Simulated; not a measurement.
**BHLYP/def2-SVPD run of SiH4O2 (SMILES O[SiH2]O)**

Aim: the electronic atomisation energy of SiH4O2 at BHLYP/def2-SVPD, from 4 runs. 

The results are computed with an electronic-structure code.

38 further runs of the same task are left out: 38 set aside as unsound or not needed.

## (1) The system as given

The species is SiH4O2 (7 atoms), meant as a singlet with charge 0. SMILES: `O[SiH2]O`. The coordinates come from a PBE0-D4/def2-TZVP relaxation. This is one conformer, not always the lowest.

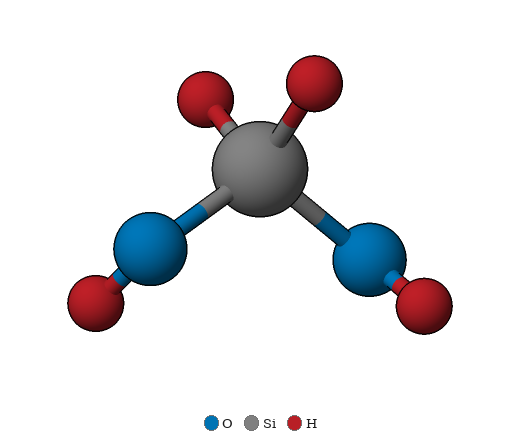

Viewed from a chosen angle; oxygen blue, silicon grey, hydrogen red.

## (2) A single-point energy at BHLYP/def2-SVPD

The input, input.yaml:

```yaml
crystal:
  periodic: [false, false, false]
  atoms:
    - symbol: O
      position_ang: [-1.385150, -0.243860, -0.354380]
    - symbol: Si
      position_ang: [0.051410, 0.422210, 0.079240]
    - symbol: O
      position_ang: [1.274030, -0.668570, 0.183160]
    - symbol: H
      position_ang: [-1.456660, -0.615580, -1.234790]
    - symbol: H
      position_ang: [0.526670, 1.393040, -0.933360]
    - symbol: H
      position_ang: [-0.229300, 1.048860, 1.391580]
    - symbol: H
      position_ang: [1.219010, -1.336090, 0.868560]
basis:
  gaussian:
    orbitals: def2-SVPD
hamiltonian:
  xc: {name: BHLYP}
accuracy: high
output: {orbitals: {seedname: orbitals}}
```

Launch:

```console
$ dft run input.yaml --threads 1 --pin off --max-ram 3480MiB --events-out events.jsonl --progress --plain --runs-dir runs
```

The program printed:

```text
Warning: RAYON_NUM_THREADS=1 ignored (pool sized by the plan → 1); use --threads N
Functional definition: BHLYP
  name "BHLYP"
  parameter a = 0.5
  exchange = (1 - a)*b88_x + a*exact_x
  correlation = lyp_c
1993 factors; integrals over basis functions are off by at most 3.4e-9 eV
mean field evaluation 1: about -12025.7109 eV, gradient 6.0e1 eV
mean field evaluation 2: about -12022.7914 eV, gradient 7.2e1 eV
mean field evaluation 4: about -12031.6552 eV, gradient 3.1e-1 eV
mean field evaluation 8: about -12031.8506 eV, gradient 7.5e-2 eV
mean field evaluation 16: about -12031.8507 eV, gradient 3.7e-6 eV
mean field -12031.85066514 eV, -442.1623564628 hartree, gradient 7.0e-9 eV, S^2 0.000000; 0 other end points of the search recorded, 0 dependent functions left out
reference -12031.85069231 eV, -442.1623574610 hartree; 17, 17 occupied and 85, 85 virtual orbitals, 1993 factors
Total energy: -12031.85069231 eV, -442.1623574610 hartree
```

Run time: 4.5 s. Hardware: 1 thread of Intel Xeon 6975P-C (Granite Rapids), shared host; peak memory 0.33 GiB.

## (3) The H atom, same level

The input, input.yaml:

```yaml
basis:
  gaussian: {orbitals: def2-SVPD}
crystal:
  periodic: [false, false, false]
  atoms:
    - symbol: H
      position_ang: [0.000000, 0.000000, 0.000000]
magnetization: {spin_polarized: true, initial_magnetization: 1}
hamiltonian: {xc: {name: BHLYP}}
accuracy: high
```

Run the same way, it converges to -0.49784 Eh (log not shown).

## (4) The O atom

The input, in.yaml:

```yaml
crystal:
  periodic: [false, false, false]
  atoms:
    - {symbol: O, position_ang: [0.000000, 0.000000, 0.000000]}
basis:
  gaussian:
    orbitals: def2-SVPD
magnetization:
  spin_polarized: true
  initial_magnetization: 2
hamiltonian:
  xc: {name: BHLYP}
accuracy: high
```

Run the same way, it converges to -74.98871 Eh (log not shown).

## (5) The Si atom at the same level

The input, input.yaml:

```yaml
crystal:
  periodic: [false, false, false]
  atoms:
    - {symbol: Si, position_ang: [0.000000, 0.000000, 0.000000]}
basis:
  gaussian: {orbitals: def2-SVPD}
magnetization: {spin_polarized: true, initial_magnetization: 2}
hamiltonian: {xc: {name: BHLYP}}
accuracy: high
```

Run the same way, it converges to -289.28042 Eh (log not shown).

## (6) Summary of results

At BHLYP/def2-SVPD:

```
                     quantity          value
       molecule: total energy  -442.16236 Eh
        molecule: HOMO energy      -10.37 eV
        molecule: LUMO energy        0.58 eV
      molecule: HOMO–LUMO gap       10.95 eV
         H atom: total energy    -0.49784 Eh
                 H atom: ⟨S²⟩          0.750
         O atom: total energy   -74.98871 Eh
                 O atom: ⟨S²⟩          2.005
        Si atom: total energy  -289.28042 Eh
                Si atom: ⟨S²⟩          2.006
electronic atomisation energy      24.848 eV
```

Taking the molecule apart into free atoms costs 24.85 eV (2398 kJ/mol), before zero-point energy and without spin-orbit coupling.
